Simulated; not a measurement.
**Run report: CsLa, single-point calculation**

- system: CsLa (Fm-3m, 2 atoms in the cell)
- method: DFT, r2SCAN, plane waves, PAW, no spin polarisation (unnamed code)

The structure is a generated one, with these elements put on the sites of a known structure type; it need not be a known phase. Figures and captions count atoms from 1; the log counts them from 0 in places.

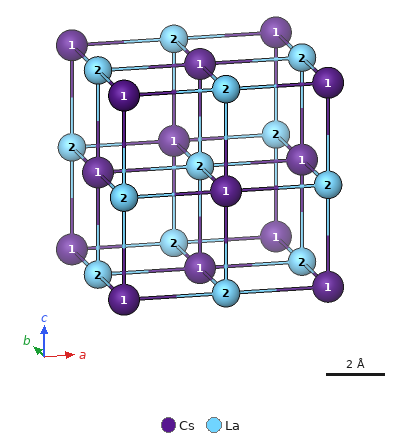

Figure 1. The input geometry (ball-and-stick view of the cell 4 times as large as that of the calculation, set on its symmetry axes, seen slightly off an axis; atoms are numbered from 1 in the order of the input). Near neighbours in the crystal (not all of them lie inside the picture): Cs has 6 La at 3.63 Å; La has 6 Cs at 3.63 Å.

The input
```yaml
crystal:
  lattice:
    - [0.0, 3.631936, 3.631936]
    - [3.631936, 0.0, 3.631936]
    - [3.631936, 3.631936, 0.0]
  atoms:
    - { symbol: Cs, position: [0.0, 0.0, 0.0] }
    - { symbol: La, position: [0.5, 0.5, 0.5] }
  symmetry: { tolerance: 0.0003 }
kpoints:
  mp_grid: { grid: [4, 4, 4], shift: [0, 0, 0] }
magnetization:
  spin_polarized: false
scf:
  occupations: { method: cold, width: 0.0993 }
hamiltonian:
  pseudopotentials: { kind: paw, source: jth }
  xc: r2scan
basis:
  ecutwfc: 500
output:
  forces: true
  stress: true
  eigenvalues: true
```

Command:
```bash
dft run input.yaml --threads 1 --pin off --max-ram 2560MiB --backend cpu --events-out ev --progress --plain --runs-dir out
```

The program's output
```
Warning: basis.ecutwfc = 500 eV is below the records' recommended 1200 eV, and the density's cutoff is lower with it unless basis.ecutrho_ratio is high enough to keep the records' density cutoff: compare with a run at a higher cutoff
Warning: [file] the checks of this Cs dataset prove no rule for summing its radial tables, as where they were carried onto another mesh than they were made on, and Gregory's rule is taken, under which a leading mesh point left out moves its sums only by what lay on the interval it spanned. That does not make them correct, and they differ from Quantum ESPRESSO's on this file; a re-export a fraction of a mesh step off can move them. hamiltonian.pseudopotentials.radial_quadrature: simpson_from_first_knot sums it by `pw.x`'s rule; on a PAW file no value gives `pw.x`'s numbers. What more to know: hamiltonian.pseudopotentials.radial_quadrature, in the input reference
Warning: [file] the checks of this La dataset prove no rule for summing its radial tables, as where they were carried onto another mesh than they were made on, and Gregory's rule is taken, under which a leading mesh point left out moves its sums only by what lay on the interval it spanned. That does not make them correct, and they differ from Quantum ESPRESSO's on this file; a re-export a fraction of a mesh step off can move them. hamiltonian.pseudopotentials.radial_quadrature: simpson_from_first_knot sums it by `pw.x`'s rule; on a PAW file no value gives `pw.x`'s numbers. What more to know: hamiltonian.pseudopotentials.radial_quadrature, in the input reference
Engine: dft, x86_64-unknown-linux-gnu
Pseudopotentials: kind: paw
Pseudopotential: Cs, paw, valence charge 9, recommended cutoff 1200 eV (normal), Cs.paw
Pseudopotential: La, paw, valence charge 11, recommended cutoff 840 eV (normal), La.paw
Functional definition: r2SCAN
  parameter k0 = 0.174
  parameter k1 = 0.065
  parameter a1 = 4.9479
  exchange = r2scan_x(k0 = k0, k1 = k1, a1 = a1)
  correlation = r2scan_c
Crystal: 2 atoms, lattice volume = 95.817 Å³
Basis set: ecut = 500 eV, 2421 PW (Γ), exchange–correlation on 192×192×192 points (64 copies of the dense FFT grid, shifted against one another)
Bands: 14, of which v1, the nominal top of the filled ones, is band 10 counted from 1 (9 counted from 0)
Symmetry: 48 space group operations
Space group: Fm-3m (ITA 225), of the structure as read, at distance tolerance 1.4e-3 Å
k-points: 8 of 64
Non-local potential: Cs, projectors of the file, l = 0: 2, l = 1: 2, l = 2: 2
Non-local potential: La, projectors of the file, l = 0: 2, l = 1: 2, l = 2: 2, l = 3: 2
PAW form: soft (Blöchl's): semilocal exchange-correlation on the pseudo side does not see the compensation charge
PAW frozen core: Cs, regenerated for the run's functional (the file was generated under x = pbe(κ = 0.804, μ = 0.2195149727645171), c = pbe(β = 0.06672455060314922))
PAW frozen core: La, regenerated for the run's functional (the file was generated under x = pbe(κ = 0.804, μ = 0.2195149727645171), c = pbe(β = 0.06672455060314922))
PAW one-centre angular grid: Cs, 590 points (default); XC on 160 Gauss nodes
PAW one-centre angular grid: La, 974 points (default); XC on 160 Gauss nodes
Initial density: superposition of atomic densities (chi_scale 0.1, normalization cell, long waves kept (reshape's long-wave potential 0.00 eV rms))
Initial wavefunctions: pseudopotential atomic-orbital guess
Functional: x = r2scan, c = r2scan; τ floored in thin density (d = 2e-4 eV/Å³)
iter 1 solved again at ethr=2.01e-3 eV; its pass at ethr=3.10e-3 eV (dr2=4.02e-1 eV) is discarded
SCF iter   1: F=—  HF=-11918.706444 eV  |F-HF|=—  |Δ(HF+E_count)|=         —  Δρ=1.48e-2  dr2=4.02e-1  dr2_τ=5.08e-3  ethr=2.01e-3  ⟨swp⟩=1.0  Hψ=1844  notcnv=0
automatic band count: the SCF goes on with 18 bands, as 14 were too few: the levels above may hold too much charge
preconditioner: auto → none  [insulator: Δε(μ)=0.208 eV  Ē_g=7.367 eV  σ=0.099 eV  W_gap=0.79  n_scr=14 (ndim 8)  ℏωp=12.0 eV  f_vac=0.000  D(μ)=6.00/eV (n_scr^D=58)  ε∞_Penn≈3.7]
SCF iter   2: F=—  HF=-11918.727946 eV  |F-HF|=—  |Δ(HF+E_count)|=   2.15e-2  S|Δr|=    0.00e0  Δρ=5.45e-3  dr2=4.59e-2  dr2_τ=1.49e-3  ethr=2.01e-3  ⟨swp⟩=4.2  Hψ=379  notcnv=0  defer=3
SCF iter   3: F=—  HF=-11918.738861 eV  |F-HF|=—  |Δ(HF+E_count)|=   1.09e-2  S|Δr|=    0.00e0  Δρ=3.60e-3  dr2=2.37e-2  dr2_τ=7.51e-4  ethr=2.30e-4  ⟨swp⟩=4.2  Hψ=316  notcnv=0  defer=4
SCF iter   4: F=—  HF=-11918.737223 eV  |F-HF|=—  |Δ(HF+E_count)|=   1.64e-3  S|Δr|=    0.00e0  Δρ=1.10e-3  dr2=1.92e-3  dr2_τ=9.86e-5  ethr=1.18e-4  ⟨swp⟩=3.0  Hψ=292  notcnv=0  defer=13
SCF iter   5: F=—  HF=-11918.737189 eV  |F-HF|=—  |Δ(HF+E_count)|=   3.35e-5  S|Δr|=    0.00e0  Δρ=2.54e-4  dr2=5.00e-5  dr2_τ=2.35e-6  ethr=9.61e-6  ⟨swp⟩=3.0  Hψ=237  notcnv=0  defer=13
SCF iter   6: F=—  HF=-11918.737238 eV  |F-HF|=—  |Δ(HF+E_count)|=   4.86e-5  S|Δr|=    0.00e0  Δρ=5.34e-5  dr2=4.34e-6  dr2_τ=7.26e-8  ethr=2.50e-7  ⟨swp⟩=3.0  Hψ=237  notcnv=0  defer=11
SCF iter   7: F=-11918.737238 eV  HF=-11918.737238 eV  |F-HF|=9.99e-9  |Δ(HF+E_count)|=   3.63e-7  S|Δr|=    0.00e0  Δρ=5.37e-6  dr2=3.02e-8  dr2_τ=8.94e-10  ethr=5.00e-10  ⟨swp⟩=9.0  Hψ=899  notcnv=0
SCF 1 converged in 7 iterations: F = -11918.737238 eV  dr2 = 3.02e-8
  greatest PAW one-centre occupation: 0.959 electrons in one spin orbital (limit 2), on the La atom at site 1 (counted from 0), in its partial waves of l = 0
```

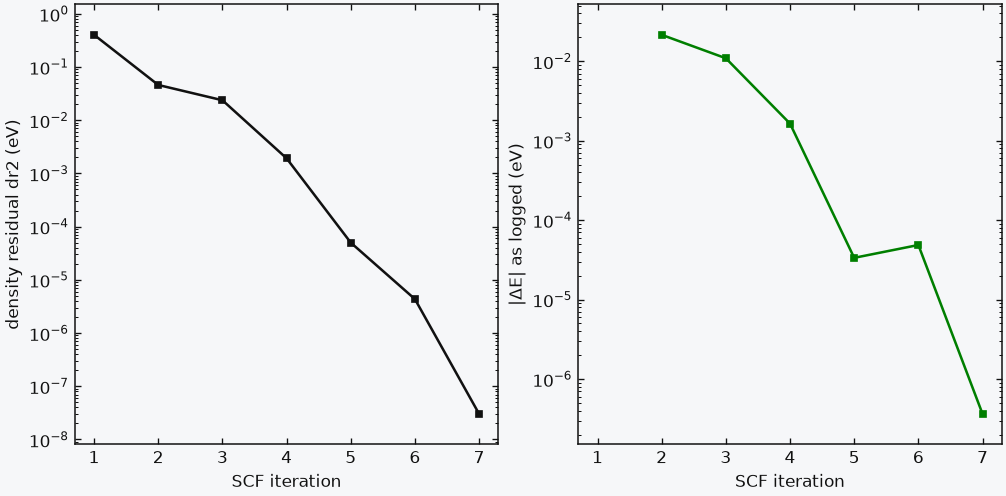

Figure 2. Convergence of the self-consistent field: density residual dr2 and size of the energy change against the SCF iteration. The residual falls at every step.

```
SCF converged after 7 iterations
Stability not checked: this state was not tested for a lower state beside it, because cold or Methfessel-Paxton smearing, or corrected tetrahedra, fill the levels in a way that the test cannot read (fill_not_monotonic; see scf.lower_state_search)
Free energy (F): -11918.737238 eV
Harris-Foulkes:  -11918.737238 eV  (|F-HF|=9.99e-9)
Internal energy: -11918.734076 eV  (E = F + TS)
E sigma→0 (E₀):  -11918.736184 eV
Entropy (-TS):   -0.003162 eV (-1.581 meV/atom)
Fermi energy:    7.899482 eV
Step filling:    the computed levels leave a gap of 0.0000 eV = 0.0 smearing widths at the electron count; against every level under it full and every level over it empty, smearing changes F+E_penalty+E_count by +0.739 meV and its σ→0 estimate by +1.794 meV
--- Per-component energies (eV) ---
  E_band       = -136.266793
  E_kinetic    = 409.052675
  E_local      = -551.039405  (includes V_loc(G=0)·N_el)
  E_nonlocal   = -70.715240
  E_hartree    = 211.170827
  E_xc         = -588.445052
  E_vxc        = -404.463490  (∫ρ·V_xc dr)
  E_paw        = -10197.027908  (= ΣΔE_a)
  E_vpaw       = 40.466363  (= ΣTr[D̂ρ^β])
  E_aug_tail   = -0.000043  (compensation charges beyond the density's cutoff)
  E_vtau       = 18.087758  (kinetic-family band-sum trace: ∫τ·v_τ [+ j·A + Jᵃ·Aᵃ] dr)
  E_ewald      = -1131.840454
  E_core_change = 0.110525  (= ΣΔE_core)
  E_smearing   = -0.003162  (= −TS)
  E_closure    = -0.000000  (closes the sum)
  Σ components = -11918.737238   (vs F -11918.737238, Δ=0.00e0)
--- Forces (eV/Å), atoms counted from 1 ---
  atom   1  Cs    -0.00000000     0.00000000    -0.00000000
  atom   2  La     0.00000000     0.00000000     0.00000000
  max |Σ_I F_I| component: 1.24e-29 eV/Å
--- Stress (GPa, compression-positive) ---
        0.786046      -0.000000      -0.000000
       -0.000000       0.786046       0.000000
        0.000000       0.000000       0.786046
  P = ⅓ Tr σ = 0.7860 GPa (7.860 kbar)
--- Band table (eV; the first three rows and the last of 8) ---
  k-point 0: bands = ["-27.4038", "-15.8742", "-10.6497", "-10.6497", "-10.6497", "-2.3144", "-2.3144", "-2.3144", "5.6272", "7.4974", "7.4974", "7.4974", "7.8497", "7.8497", "8.8154", "9.0281", "9.0281", "9.0281"]
  k-point 1: bands = ["-27.4017", "-15.8793", "-10.6510", "-10.6510", "-10.6491", "-2.5174", "-2.3967", "-2.3967", "6.6037", "7.4288", "8.0036", "8.0036", "8.4720", "8.4720", "8.9776", "9.0046", "9.0325", "9.0325"]
  k-point 2: bands = ["-27.3995", "-15.8843", "-10.6522", "-10.6522", "-10.6487", "-2.7018", "-2.4761", "-2.4761", "7.6637", "7.8239", "8.8051", "8.8051", "8.9230", "8.9230", "8.9340", "8.9340", "9.0186", "9.0797"]
  k-point 7: bands = ["-27.3983", "-15.8658", "-10.7092", "-10.7092", "-10.6478", "-2.5260", "-2.4431", "-2.4431", "7.4069", "7.4069", "8.4376", "8.6318", "8.9331", "8.9331", "8.9617", "9.0455", "9.0828", "9.0828"]
```

Key numbers

```csv
quantity,value
outcome,converged
space group (tolerance 0.01 Å),Fm-3m (225)
electrons treated,20
free energy,−11918.7372 eV
Fermi energy,7.899 eV
pressure,0.79 GPa
largest force (length of the vector),under 0.001 eV/Å
hardware,"1 thread of Intel Xeon (Granite Rapids), 64 GiB of memory available, shared host"
wall time,2.7 s
peak memory,0.91 GiB
```

Notes

Settings chosen away from the usual ones: hamiltonian.pseudopotentials set to {"kind": "paw", "source": "jth"} (from {"kind": "paw"}). Notes on the run: the cutoff is below the recommended one.
